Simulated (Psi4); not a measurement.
**Single-point calculation, with input and output: CH₃ClF₂Si**

System: CH₃ClF₂Si, SMILES C[Si](F)(F)Cl.
Method: PBE0/def2-SVP, RKS (Psi4 1.11).

The geometry comes from this level: PBE0-D4/def2-TZVP.

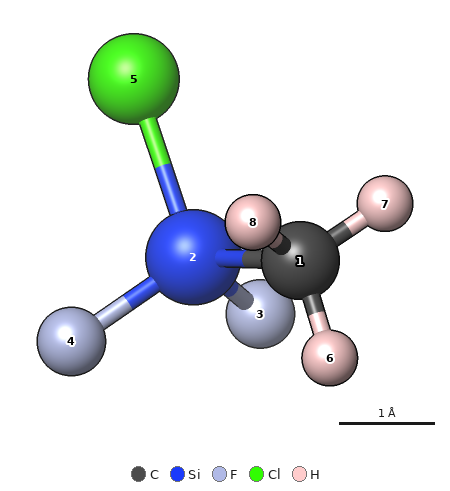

The structure (ball-and-stick view, seen at a tilt; atoms are numbered from 1 in the order of the input). Bond lengths as drawn: Cl–Si 2.03 Å, C–H 1.09 Å, C–Si 1.83 Å and F–Si 1.58 Å.

Input (run.py)
```python
import psi4

psi4.set_memory(1600000000)
psi4.set_num_threads(1)
psi4.set_output_file('run.log', False)

molecule = psi4.geometry("""
0 1
C     -0.808500    -0.299000     0.512200
Si     0.690600     0.151400    -0.439200
F      1.987000    -0.472300     0.219100
F      0.616200    -0.415600    -1.914200
Cl     0.963100     2.158500    -0.560900
H     -0.917100    -1.385400     0.549800
H     -0.740200     0.080400     1.533400
H     -1.698800     0.124800     0.044100
units angstrom
symmetry c1
""")

psi4.set_options(dict(basis='def2-SVP', reference='rks', scf_type='df', guess='gwh'))

e, wfn = psi4.energy("PBE0", molecule=molecule, return_wfn=True)
print(f'total energy {e:.8f} hartree = {e * 27.211386:.5f} eV')
```

Run on 1 thread of Intel Xeon (Sapphire Rapids), 16 GiB of memory available, shared host.

Launch command:
```bash
python run.py
```

What the program printed
```
h
    h
    h

    -----------------------------------------------------------------------

    Memory:     1.5 GiB
    Threads:    1
                ecpint, einsums, f̶o̶r̶t̶e̶, gauxc, gcp, g̶d̶m̶a̶, geometric, g̶p̶u̶_̶d̶f̶c̶c̶,
                i̶n̶t̶e̶g̶r̶a̶t̶o̶r̶x̶x̶, i̶p̶i̶, libefp, m̶d̶i̶, m̶p̶2̶d̶, m̶r̶c̶c̶, ooo,
                o̶p̶e̶n̶f̶e̶r̶m̶i̶o̶n̶p̶s̶i̶4̶, pcmsolver, p̶s̶i̶4̶f̶o̶c̶k̶c̶i̶, p̶s̶i̶x̶a̶s̶,
                p̶y̶e̶i̶n̶s̶u̶m̶s̶, r̶e̶s̶p̶, s̶i̶m̶i̶n̶t̶, s̶n̶s̶m̶p̶2̶,
                v̶2̶r̶d̶m̶_̶c̶a̶s̶s̶c̶f̶

   => Loading Basis Set <=

    Name: DEF2-SVP
    Role: ORBITAL
    Keyword: BASIS

         ---------------------------------------------------------
                                   SCF
                              RKS Reference
                        1 Threads,   1525 MiB Core
         ---------------------------------------------------------

  ==> Geometry <==

    Molecular point group: c1
    Full point group: C1

    Geometry (in Angstrom), charge = 0, multiplicity = 1:

       Center              X                  Y                   Z               Mass
    ------------   -----------------  -----------------  -----------------  -----------------
         C           -1.579170733429    -0.799748732865     0.993507567973    12.000000000000
         SI          -0.080070733429    -0.349348732865     0.042107567973    27.976926534650
         F            1.216329266571    -0.973048732865     0.700407567973    18.998403162730
         F           -0.154470733429    -0.916348732865    -1.432892432027    18.998403162730
         CL           0.192429266571     1.657751267135    -0.079592432027    34.968852682000
         H           -1.687770733429    -1.886148732865     1.031107567973     1.007825032230
         H           -1.510870733429    -0.420348732865     2.014707567973     1.007825032230
         H           -2.469470733429    -0.375948732865     0.525407567973     1.007825032230

  Running in c1 symmetry.

  Rotational constants: A =      0.12511  B =      0.08022  C =      0.07680 [cm^-1]
  Rotational constants: A =   3750.73729  B =   2404.86574  C =   2302.36457 [MHz]
  Nuclear repulsion =  314.840916704480094

  Charge       = 0
  Multiplicity = 1
  Electrons    = 58
  Nalpha       = 29
  Nbeta        = 29

  ==> Algorithm <==

  SCF Algorithm Type is DF.
  DIIS enabled.
  MOM disabled.
  Fractional occupation disabled.
  Guess Type is GWH.
  Energy threshold   = 1.00e-06
  Density threshold  = 1.00e-06
  Integral threshold = 1.00e-12

  ==> Primary Basis <==

  Basis Set: DEF2-SVP
    Blend: DEF2-SVP
    Number of shells: 43
    Number of basis functions: 93
    Number of Cartesian functions: 98
    Spherical Harmonics?: true
    Max angular momentum: 2

  ==> DFT Potential <==

   => LibXC <=

    Version 7.1.2

   => Composite Functional: PBE0 <=

    PBE0 Hyb-GGA Exchange-Correlation Functional

    Deriv               =              1
    GGA                 =           TRUE
    Meta                =          FALSE

    Exchange Hybrid     =           TRUE
    MP2 Hybrid          =          FALSE

   => Exchange Functionals <=

    0.7500   Perdew, Burke & Ernzerhof

   => Exact (HF) Exchange <=

    0.2500               HF

   => Correlation Functionals <=

    1.0000   Perdew, Burke & Ernzerhof

   => LibXC Density Thresholds  <==

    XC_HYB_GGA_XC_PBEH:  1.00E-15

   => Molecular Quadrature <=

    Radial Scheme          =       TREUTLER
    Pruning Scheme         =           NONE
    Nuclear Scheme         =       TREUTLER

    Blocking Scheme        =         OCTREE
    BS radius alpha        =              1
    Pruning alpha          =              1
    Radial Points          =             75
    Spherical Points       =            302
    Total Points           =         171653
    Total Blocks           =           1348
    Max Points             =            256
    Max Functions          =             90
    Weights Tolerance      =       1.00E-15

   => Loading Basis Set <=

    Name: (DEF2-SVP AUX)
    Role: JKFIT
    Keyword: DF_BASIS_SCF

  ==> Integral Setup <==

  DFHelper Memory: AOs need 0.038 GiB; user supplied 0.785 GiB.
  SCF_SUBTYPE=INCORE selected. In-core MEM_DF algorithm will be used.
  Using in-core AOs.

  ==> MemDFJK: Density-Fitted J/K Matrices <==

    J tasked:                   Yes
    K tasked:                   Yes
    wK tasked:                   No
    Memory [MiB]:               803
    Algorithm:                 Core
    Schwarz Cutoff:           1E-12
    Mask sparsity (%):       1.8268
    Fitting Condition:        1E-10

   => Auxiliary Basis Set <=

  Basis Set: (DEF2-SVP AUX)
    Blend: DEF2-UNIVERSAL-JKFIT
    Number of shells: 169
    Number of basis functions: 539
    Number of Cartesian functions: 645
    Spherical Harmonics?: true
    Max angular momentum: 4

  Cached 100.0% of DFT collocation blocks in 0.332 [GiB].

  Minimum eigenvalue in the overlap matrix is 1.0801313639E-02.
  Reciprocal condition number of the overlap matrix is 2.0685752748E-03.
    Using symmetric orthogonalization.

  ==> Pre-Iterations <==

  SCF Guess: Generalized Wolfsberg-Helmholtz applied to core Hamiltonian.

   -------------------------------------------------------
    Irrep   Nso     Nmo     Nalpha   Nbeta   Ndocc  Nsocc
   -------------------------------------------------------
     A         93      93      29      29      29       0
   -------------------------------------------------------
    Total      93      93      29      29      29       0
   -------------------------------------------------------

  ==> Iterations <==

                           Total Energy        Delta E     RMS |[F,P]|

   @DF-RKS iter   1:  -978.53733538005883   -9.78537e+02   9.40813e-02 DIIS/ADIIS
   @DF-RKS iter   2:  -986.61438991581679   -8.07705e+00   1.97912e-02 DIIS/ADIIS
   @DF-RKS iter   3:  -986.26548381128168    3.48906e-01   2.15616e-02 DIIS/ADIIS
   @DF-RKS iter   4:  -988.51214621838039   -2.24666e+00   2.66041e-03 DIIS/ADIIS
   @DF-RKS iter   5:  -988.53490679354775   -2.27606e-02   1.91985e-03 DIIS/ADIIS
   @DF-RKS iter   6:  -988.54970989405956   -1.48031e-02   3.07592e-04 DIIS/ADIIS
   @DF-RKS iter   7:  -988.55002017706022   -3.10283e-04   9.01946e-05 DIIS
   @DF-RKS iter   8:  -988.55004136906393   -2.11920e-05   2.89367e-05 DIIS
   @DF-RKS iter   9:  -988.55004445957888   -3.09051e-06   4.76792e-06 DIIS
   @DF-RKS iter  10:  -988.55004454583536   -8.62565e-08   1.11106e-06 DIIS
   @DF-RKS iter  11:  -988.55004454896618   -3.13082e-09   5.51445e-07 DIIS
  Energy and wave function converged.

  ==> Post-Iterations <==

   Electrons on quadrature grid:
      Ntotal   =   58.0001275788 ; deviation = 1.276e-04

    Orbital Energies [Eh]
    ---------------------

    Doubly Occupied:

       1A   -101.686576     2A    -66.350592     3A    -24.778729
       4A    -24.778662     5A    -10.248086     6A     -9.539973
       7A     -7.278569     8A     -7.272630     9A     -7.272556
      10A     -5.431901    11A     -3.771330    12A     -3.770908
      13A     -3.767087    14A     -1.226736    15A     -1.205719
      16A     -0.864172    17A     -0.746531    18A     -0.583586
      19A     -0.522987    20A     -0.501963    21A     -0.493660
      22A     -0.463403    23A     -0.451524    24A     -0.450030
      25A     -0.432579    26A     -0.432166    27A     -0.377760
      28A     -0.354674    29A     -0.349459

    Virtual:

      30A      0.050042    31A      0.072632    32A      0.080106
      33A      0.094400    34A      0.125763    35A      0.131241
      36A      0.177439    37A      0.203558    38A      0.351692
      39A      0.386838    40A      0.420533    41A      0.431743
      42A      0.433191    43A      0.496468    44A      0.557209
      45A      0.572565    46A      0.580906    47A      0.641351
      48A      0.662197    49A      0.664763    50A      0.678706
      51A      0.742161    52A      0.748680    53A      0.813797
      54A      0.814992    55A      0.854336    56A      0.854659
      57A      0.907438    58A      0.968785    59A      0.987675
      60A      0.990744    61A      1.204792    62A      1.211520
      63A      1.227389    64A      1.255164    65A      1.265771
      66A      1.312587    67A      1.353231    68A      1.404434
      69A      1.512841    70A      1.515072    71A      1.702121
      72A      1.745590    73A      1.746691    74A      1.803669
      75A      1.856848    76A      1.950698    77A      1.956993
      78A      2.231374    79A      2.425637    80A      2.428726
      81A      2.696438    82A      2.908886    83A      2.910002
      84A      3.041148    85A      3.053949    86A      3.060820
      87A      3.063414    88A      3.070639    89A      3.162189
      90A      3.187911    91A      3.286099    92A      3.509970
      93A      3.610117

    Final Occupation by Irrep:
              A
    DOCC [    29 ]
    NA   [    29 ]
    NB   [    29 ]

  @DF-RKS Final Energy:  -988.55004454896618

   => Energetics <=

    Nuclear Repulsion Energy =            314.8409167044800938
    One-Electron Energy =               -1995.0601404610424652
    Two-Electron Energy =                 749.3623468130380161
    DFT Exchange-Correlation Energy =     -57.6931676054419214
    Empirical Dispersion Energy =           0.0000000000000000
    VV10 Nonlocal Energy =                  0.0000000000000000
    Total Energy =                       -988.5500445489661843

Computation Completed

Properties will be evaluated at   0.000000,   0.000000,   0.000000 [a0]

Properties computed using the SCF density matrix

 Multipole Moments:

 ------------------------------------------------------------------------------------
     Multipole            Electronic (a.u.)      Nuclear  (a.u.)        Total (a.u.)
 ------------------------------------------------------------------------------------

 L = 1.  Multiply by 2.5417464519 to convert [e a0] to [Debye]
 Dipole X            :          5.7405843           -6.4932927           -0.7527085
 Dipole Y            :          2.0994880           -2.2575169           -0.1580289
 Dipole Z            :         -3.6334354            4.1126846            0.4792492
 Magnitude           :                                                    0.9062135

 ------------------------------------------------------------------------------------

	total time  =          5 seconds =       0.08 minutes
```

Standard output
```
total energy -988.55004455 hartree = -26899.81684 eV
```

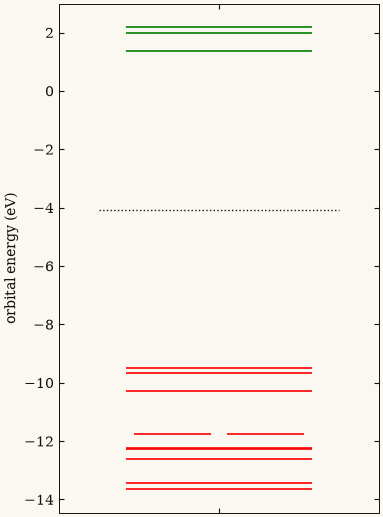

Orbital energies near the frontier; the dotted line parts filled from empty levels, and levels within 0.02 eV of each other stand side by side. Highest filled −9.51 eV, lowest empty 1.36 eV, 10.87 eV apart.

Key numbers

```json
{"quantity": "outcome", "value": "converged"}
{"quantity": "total energy", "value": "−988.550045 hartree"}
{"quantity": "basis functions", "value": "93"}
{"quantity": "HOMO", "value": "−9.51 eV"}
{"quantity": "LUMO", "value": "1.36 eV"}
{"quantity": "dipole moment", "value": "2.30 D"}
{"quantity": "wall time", "value": "6.3 s"}
{"quantity": "peak memory", "value": "0.59 GiB"}
```
